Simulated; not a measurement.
**Run report: EuGa$_{2}$, geometry relaxation (part 1 of 2)**

System: EuGa$_{2}$ (P6/mmm, 3 atoms in the cell).
Method: DFT PBE+U, scalar-relativistic, plane waves, PAW, Ueff = 6 eV on Eu f, spin-polarised.

Figures and captions count atoms from 1; the log counts them from 0 in places.

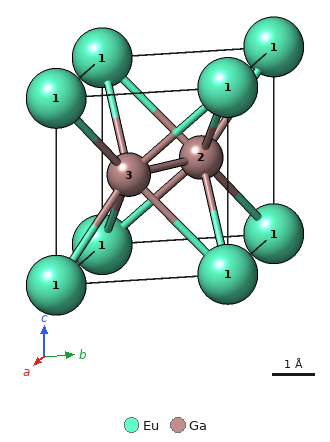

Fig. 1: The input geometry (ball-and-stick view of the cell of the calculation, seen slightly off an axis; atoms are numbered from 1 in the order of the input). Near neighbours in the crystal (not all of them lie inside the picture): Eu has 12 Ga at 3.39 Å; Ga has 6 Eu at 3.39 Å and 3 Ga at 2.48 Å.

## Input file
```yaml
crystal:
  lattice:
    - [4.2874114065, 0.0, 0.0]
    - [-2.1437057032, 3.7130071945, 0.0]
    - [0.0, 0.0, 4.6422464204]
  atoms:
    - { symbol: Eu, position: [0.0, 0.0, 0.0], spin: 7.66 }
    - { symbol: Ga, position: [0.3333333333, 0.6666666667, 0.5] }
    - { symbol: Ga, position: [0.6666666667, 0.3333333333, 0.5] }
basis:
  ecutwfc: 420
  ecutrho_ratio: 4
kpoints:
  mp_grid: { grid: [8, 8, 6] }
hamiltonian:
  xc: pbe
  hubbard: { sites: [{ species: Eu, l: f, u_eff: 6.0 }] }
scf:
  occupations: { method: gaussian, width: 0.05 }
  lower_state_search: "off"
output:
  forces: true
  stress: true
  eigenvalues: true
  populations: true
magnetization:
  spin_polarized: true
relax:
  f_tol: 0.015
  max_steps: 40
  cell: { stress_tol: 0.15, fix: [volume] }
checkpoint:
  read: start.run
  write: ck
  compress: false
  write_wavefunctions: false
  write_every: 100000
```

Run on 4 threads of Arm Neoverse V2, 24 GiB of memory available, shared host.

Launch command:
```bash
dft run input.yaml --threads 4 --pin off --max-ram 6144MiB --backend cpu --events-out ev --progress --plain --runs-dir out
```

## What the program printed
```
Warning: checkpoint.read: spin seed differs: saved bffee7f78164…, current 3ead742113b5…; the loaded state replaces the seed-built initial guess (but the starting_ns of a DFT+U solve that opens without the state's occupation matrices), so the run may converge into the producing seed's basin, or, where the symmetry group that follows from this deck's starting moments and starting_ns does not hold the saved magnetisation, lose that magnetisation at its first build. Where atoms have moved since the state was saved, this difference can also decide whether moments are moved with them. A self-consistent run of this deck without the state starts from its starting moments and, under a DFT+U term, its starting_ns
Eu: projections on atomic orbitals take those of the free atom [Kr 4d10] 4f7 5s2 5p6 5d0 6s2, of charge +0.00 (hamiltonian.pseudopotentials.projection_atoms); the dataset's partial waves leave at most 1.0e-3 of an orbital's norm unspanned inside its sphere
Ga: projections on atomic orbitals take those of the free atom [Ar] 3d10 4s2 4p1, of charge +0.00 (hamiltonian.pseudopotentials.projection_atoms); the dataset's partial waves leave at most 1.1e-6 of an orbital's norm unspanned inside its sphere
Engine: dft, aarch64-unknown-linux-gnu
Pseudopotentials: kind: paw
Pseudopotential: Eu, paw, valence charge 17, recommended cutoff 420 eV (normal), Eu.paw
Pseudopotential: Ga, paw, valence charge 13, recommended cutoff 420 eV (normal), Ga.paw
Functional definition: PBE
  parameter kappa = 0.804
  parameter beta = 0.06672455060314922
  exchange = pbe_x(kappa = kappa, mu = beta*pi^2/3)
  correlation = pbe_c(beta = beta)
Crystal: 3 atoms, lattice volume = 73.901 Å³
Basis set: ecut = 420 eV, 1461 PW (Γ), exchange–correlation on 60×60×64 points (8 copies of the dense FFT grid, shifted against one another)
Bands: 31, of which v1, the nominal top of the filled ones, is band 22 counted from 1 (21 counted from 0)
Symmetry: 24 space group operations
Space group: P6/mmm (ITA 191), of the structure as read, at distance tolerance 4.2e-5 Å
Magnetic group: BNS 191.233 (UNI 1463), of the structure as read, at distance tolerance 4.2e-5 Å
k-points: 40 of 384
Non-local potential: Eu, projectors of the file, l = 0: 3, l = 1: 2, l = 2: 2, l = 3: 3
Non-local potential: Ga, projectors of the file, l = 0: 2, l = 1: 2, l = 2: 3, l = 3: 1
PAW form: soft (Blöchl's): semilocal exchange-correlation on the pseudo side does not see the compensation charge
PAW one-centre angular grid: Eu, 590 points (default); XC on 64 Gauss nodes
PAW one-centre angular grid: Ga, 590 points (default); XC on 64 Gauss nodes
Initial density: read from a saved state, or passed on in memory by an earlier SCF of this step, an earlier step, the calling program or the single point that the run made first
Stability of the state it starts from, as read at its close in the collinear treatment: not read negative (Ritz values of 1 − χ₀K, real part plus size of imaginary part, from 0.88 to 1.0, by its mixing steps under the symmetry group of the SCF that read it); nothing settles its magnetic order
Starting moments: Σ|m| = 7.66 μB on 1 of 3 sites; this step starts from the density that it was given
Initial wavefunctions: pseudopotential atomic-orbital guess
Functional: x = pbe(κ = 0.804, μ = 0.2195149727645171), c = pbe(β = 0.06672455060314922)
iter 1 solved again at ethr=1.61e-8 eV; its pass at ethr=3.10e-3 eV (dr2=6.93e-6 eV) is discarded
SCF iter   1: F=—  HF=-16333.836696 eV  |F-HF|=—  |Δ(HF+E_count)|=         —  Δρ=9.18e-6 (↑9.18e-6 ↓3.91e-6)  dr2=5.93e-8  dr2_m=1.63e-8  M=7.210 μB ∫|m|=7.249 μB  β_m=0.30  ethr=1.61e-8  ⟨swp⟩=3.9  Hψ=18936  notcnv=0
preconditioner: auto → Kerker (q_TF=auto, 2.493 Å⁻¹)  [metal: Δε(μ)=0.017 eV  Ē_g=15.948 eV  σ=0.050 eV  W_gap=0.19  n_scr=20 (ndim 8)  ℏωp=27.7 eV  f_vac=0.000  D(μ)=1.66/eV (n_scr^D=8)]
spin=Collinear: Kerker preconditioning applied to the charge; magnetization (m = ρ↑ − ρ↓) channel mixes plain (no charge-response kernel on spin).
SCF iter   2: F=-16333.836696 eV  HF=-16333.836696 eV  |F-HF|=1.91e-8  |Δ(HF+E_count)|=   5.97e-8  Δρ=3.68e-6 (↑3.68e-6 ↓2.92e-6)  dr2=9.79e-9  dr2_m=4.74e-9  M=7.210 μB ∫|m|=7.249 μB  ethr=1.38e-10  ⟨swp⟩=7.0  Hψ=10446  notcnv=0
SCF 1 converged in 2 iterations: F = -16333.836696 eV  dr2 = 9.79e-9
  greatest PAW one-centre occupation: 1.000 electrons in one spin orbital (limit 2), on the Eu atom at site 0 (counted from 0), in its partial waves of l = 0
relax step   1: F+E_penalty+E_count = -16333.83669632 eV  Δ(F+E_penalty+E_count) = +0.000e0 eV  max|allowed force component| = 1.789e-16 eV/Å  Δτ_max = 0.0000 Å  P = +1.533 GPa  Ω = 73.901 Å³  fix = [volume]  reactions: volume +1.533 GPa  (2 SCF iters, dr2 threshold 1.00e-7 eV, accepted)
Basis set: ecut = 420 eV, 1449 PW (Γ), exchange–correlation on 60×60×64 points (8 copies of the dense FFT grid, shifted against one another)
Initial density: handed on by an earlier stage of this run
Initial wavefunctions: those handed on with the density
iter 1 solved again at ethr=2.16e-7 eV; its pass at ethr=3.10e-3 eV (dr2=9.30e-5 eV) is discarded
SCF iter   1: F=—  HF=-16333.837191 eV  |F-HF|=—  |Δ(HF+E_count)|=         —  Δρ=7.37e-4 (↑7.37e-4 ↓6.23e-4)  dr2=8.98e-5  dr2_m=3.04e-4  M=7.214 μB ∫|m|=7.251 μB  β_m=0.30  ethr=2.16e-7  ⟨swp⟩=3.1  Hψ=14521  notcnv=0
preconditioner: auto → Kerker (q_TF=auto, 2.493 Å⁻¹)  [metal: Δε(μ)=0.036 eV  Ē_g=15.944 eV  σ=0.050 eV  W_gap=0.36  n_scr=20 (ndim 8)  ℏωp=27.7 eV  f_vac=0.000  D(μ)=1.61/eV (n_scr^D=8)]
spin=Collinear: Kerker preconditioning applied to the charge; magnetization (m = ρ↑ − ρ↓) channel mixes plain (no charge-response kernel on spin).
SCF iter   2: F=—  HF=-16333.837296 eV  |F-HF|=—  |Δ(HF+E_count)|=   1.05e-4  Δρ=5.32e-4 (↑5.32e-4 ↓4.53e-4)  dr2=6.52e-5  dr2_m=1.59e-4  M=7.214 μB ∫|m|=7.251 μB  β_m=0.65  ethr=2.09e-7  ⟨swp⟩=2.0  Hψ=2562  notcnv=0
SCF iter   3: F=—  HF=-16333.837410 eV  |F-HF|=—  |Δ(HF+E_count)|=   1.15e-4  Δρ=3.51e-5 (↑3.51e-5 ↓3.12e-5)  dr2=9.55e-6  dr2_m=8.72e-8  M=7.216 μB ∫|m|=7.252 μB  β_m=0.82  ethr=1.52e-7  ⟨swp⟩=2.0  Hψ=4169  notcnv=0
SCF iter   4: F=—  HF=-16333.837409 eV  |F-HF|=—  |Δ(HF+E_count)|=   9.55e-7  Δρ=2.47e-5 (↑2.47e-5 ↓1.76e-5)  dr2=1.70e-6  dr2_m=1.43e-7  M=7.216 μB ∫|m|=7.252 μB  β_m=0.78  ethr=2.22e-8  ⟨swp⟩=2.1  Hψ=3523  notcnv=0
SCF iter   5: F=—  HF=-16333.837409 eV  |F-HF|=—  |Δ(HF+E_count)|=   2.38e-7  Δρ=1.72e-5 (↑1.72e-5 ↓9.11e-6)  dr2=4.59e-7  dr2_m=4.81e-8  M=7.216 μB ∫|m|=7.252 μB  β_m=0.64  ethr=3.96e-9  ⟨swp⟩=2.0  Hψ=4058  notcnv=0
SCF iter   6: F=-16333.837409 eV  HF=-16333.837409 eV  |F-HF|=9.43e-9  |Δ(HF+E_count)|=   1.93e-7  Δρ=4.43e-6 (↑2.98e-6 ↓4.43e-6)  dr2=4.10e-8  dr2_m=3.49e-9  M=7.216 μB ∫|m|=7.252 μB  ethr=6.98e-10  ⟨swp⟩=6.1  Hψ=10558  notcnv=0
SCF 2 converged in 6 iterations: F = -16333.837409 eV  dr2 = 4.10e-8
relax step   2: F+E_penalty+E_count = -16333.83740888 eV  Δ(F+E_penalty+E_count) = -7.126e-4 eV  max|allowed force component| = 1.850e-16 eV/Å  Δτ_max = 0.0000 Å  P = +1.458 GPa  Ω = 73.901 Å³  energy of the carried Pulay correction = +1.608e-6 eV  fix = [volume]  reactions: volume +1.458 GPa  (6 SCF iters, dr2 threshold 3.00e-7 eV, accepted)
iter 1 solved again at ethr=1.58e-7 eV; its pass at ethr=3.10e-3 eV (dr2=6.80e-5 eV) is discarded
SCF iter   1: F=—  HF=-16333.837413 eV  |F-HF|=—  |Δ(HF+E_count)|=         —  Δρ=6.55e-4 (↑6.55e-4 ↓5.49e-4)  dr2=6.58e-5  dr2_m=2.39e-4  M=7.219 μB ∫|m|=7.253 μB  β_m=0.30  ethr=1.58e-7  ⟨swp⟩=3.1  Hψ=14595  notcnv=0
preconditioner: auto → Kerker (q_TF=auto, 2.493 Å⁻¹)  [metal: Δε(μ)=0.019 eV  Ē_g=15.945 eV  σ=0.050 eV  W_gap=0.22  n_scr=20 (ndim 8)  ℏωp=27.7 eV  f_vac=0.000  D(μ)=1.42/eV (n_scr^D=8)]
spin=Collinear: Kerker preconditioning applied to the charge; magnetization (m = ρ↑ − ρ↓) channel mixes plain (no charge-response kernel on spin).
SCF iter   2: F=—  HF=-16333.837495 eV  |F-HF|=—  |Δ(HF+E_count)|=   8.20e-5  Δρ=4.73e-4 (↑4.73e-4 ↓3.99e-4)  dr2=4.76e-5  dr2_m=1.24e-4  M=7.219 μB ∫|m|=7.253 μB  β_m=0.65  ethr=1.53e-7  ⟨swp⟩=2.0  Hψ=2561  notcnv=0
SCF iter   3: F=—  HF=-16333.837584 eV  |F-HF|=—  |Δ(HF+E_count)|=   8.92e-5  Δρ=2.98e-5 (↑2.98e-5 ↓2.57e-5)  dr2=6.99e-6  dr2_m=5.47e-8  M=7.220 μB ∫|m|=7.254 μB  β_m=0.82  ethr=1.11e-7  ⟨swp⟩=2.0  Hψ=4161  notcnv=0
SCF iter   4: F=—  HF=-16333.837583 eV  |F-HF|=—  |Δ(HF+E_count)|=   7.95e-7  Δρ=2.52e-5 (↑2.52e-5 ↓1.46e-5)  dr2=1.54e-6  dr2_m=1.29e-7  M=7.220 μB ∫|m|=7.254 μB  β_m=0.74  ethr=1.63e-8  ⟨swp⟩=2.2  Hψ=3462  notcnv=0
SCF iter   5: F=—  HF=-16333.837583 eV  |F-HF|=—  |Δ(HF+E_count)|=   3.19e-7  Δρ=1.39e-5 (↑1.39e-5 ↓8.42e-6)  dr2=3.57e-7  dr2_m=3.71e-8  M=7.220 μB ∫|m|=7.254 μB  β_m=0.64  ethr=3.57e-9  ⟨swp⟩=2.1  Hψ=4149  notcnv=0
SCF iter   6: F=-16333.837583 eV  HF=-16333.837583 eV  |F-HF|=8.63e-9  |Δ(HF+E_count)|=   1.08e-7  Δρ=3.93e-6 (↑1.81e-6 ↓3.93e-6)  dr2=3.55e-8  dr2_m=1.78e-9  M=7.220 μB ∫|m|=7.254 μB  ethr=1.69e-10  ⟨swp⟩=4.1  Hψ=11129  notcnv=0
SCF 3 converged in 6 iterations: F = -16333.837583 eV  dr2 = 3.55e-8
relax step   3: F+E_penalty+E_count = -16333.83758284 eV  Δ(F+E_penalty+E_count) = -1.740e-4 eV  max|allowed force component| = 1.542e-16 eV/Å  Δτ_max = 0.0000 Å  P = +1.389 GPa  Ω = 73.901 Å³  energy of the carried Pulay correction = +3.029e-6 eV  fix = [volume]  reactions: volume +1.389 GPa  (6 SCF iters, dr2 threshold 7.25e-8 eV, accepted)
Initial wavefunctions: pseudopotential atomic-orbital guess (no wavefunctions were taken with the density)
iter 1 solved again at ethr=1.65e-8 eV; its pass at ethr=3.10e-3 eV (dr2=7.08e-6 eV) is discarded
SCF iter   1: F=—  HF=-16333.837477 eV  |F-HF|=—  |Δ(HF+E_count)|=         —  Δρ=5.68e-5 (↑5.64e-5 ↓5.68e-5)  dr2=2.34e-7  dr2_m=2.46e-8  M=7.220 μB ∫|m|=7.254 μB  β_m=0.30  ethr=1.65e-8  ⟨swp⟩=4.0  Hψ=18810  notcnv=0
preconditioner: auto → Kerker (q_TF=auto, 2.493 Å⁻¹)  [metal: Δε(μ)=0.021 eV  Ē_g=15.948 eV  σ=0.050 eV  W_gap=0.23  n_scr=20 (ndim 8)  ℏωp=27.7 eV  f_vac=0.000  D(μ)=1.42/eV (n_scr^D=8)]
spin=Collinear: Kerker preconditioning applied to the charge; magnetization (m = ρ↑ − ρ↓) channel mixes plain (no charge-response kernel on spin).
SCF iter   2: F=—  HF=-16333.837522 eV  |F-HF|=—  |Δ(HF+E_count)|=   4.48e-5  Δρ=4.00e-5 (↑3.97e-5 ↓4.00e-5)  dr2=1.24e-7  dr2_m=1.31e-8  M=7.220 μB ∫|m|=7.254 μB  β_m=0.65  ethr=5.43e-10  ⟨swp⟩=1.5  Hψ=2780  notcnv=0
SCF iter   3: F=—  HF=-16333.837564 eV  |F-HF|=—  |Δ(HF+E_count)|=   4.29e-5  Δρ=1.19e-6 (↑1.08e-6 ↓1.19e-6)  dr2=5.55e-9  dr2_m=1.58e-10  M=7.220 μB ∫|m|=7.254 μB  β_m=0.80  ethr=2.89e-10  ⟨swp⟩=2.1  Hψ=3453  notcnv=0
SCF iter   4: F=—  HF=-16333.837564 eV  |F-HF|=—  |Δ(HF+E_count)|=   6.37e-9  Δρ=9.50e-7 (↑9.50e-7 ↓6.47e-7)  dr2=2.49e-9  dr2_m=1.12e-10  M=7.220 μB ∫|m|=7.254 μB  β_m=0.74  ethr=1.29e-11  ⟨swp⟩=2.0  Hψ=3711  notcnv=0
SCF iter   5: F=—  HF=-16333.837564 eV  |F-HF|=—  |Δ(HF+E_count)|=   2.37e-9  Δρ=2.85e-7 (↑2.85e-7 ↓2.46e-7)  dr2=3.13e-10  dr2_m=6.14e-12  M=7.220 μB ∫|m|=7.254 μB  β_m=0.77  ethr=5.79e-12  ⟨swp⟩=2.0  Hψ=4018  notcnv=0
SCF iter   6: F=-16333.837564 eV  HF=-16333.837564 eV  |F-HF|=8.73e-11  |Δ(HF+E_count)|=  1.38e-10  Δρ=1.14e-7 (↑9.34e-8 ↓1.14e-7)  dr2=2.57e-11  dr2_m=2.04e-12  M=7.220 μB ∫|m|=7.254 μB  ethr=1.00e-12  ⟨swp⟩=4.8  Hψ=8338  notcnv=0
SCF 4 converged in 6 iterations: F = -16333.837564 eV  dr2 = 2.57e-11
relax step   4: F+E_penalty+E_count = -16333.83756448 eV  Δ(F+E_penalty+E_count) = +1.836e-5 eV  max|allowed force component| = 1.665e-16 eV/Å  Δτ_max = 0.0000 Å  P = +1.389 GPa  Ω = 73.901 Å³  fix = [volume]  reactions: volume +1.389 GPa  stress off target by 3.27e-2 GPa on what of the cell is left free  SCF on the basis re-selected at this cell (its energy is not comparable with the rows above)  (6 SCF iters)
```

Time and hardware: the PBE+U fixed-volume relaxation behind this (3 atoms in its input) needed 10 s of wall time on 4 threads of Arm Neoverse V2. The machine was shared with other jobs. The program was a development build.
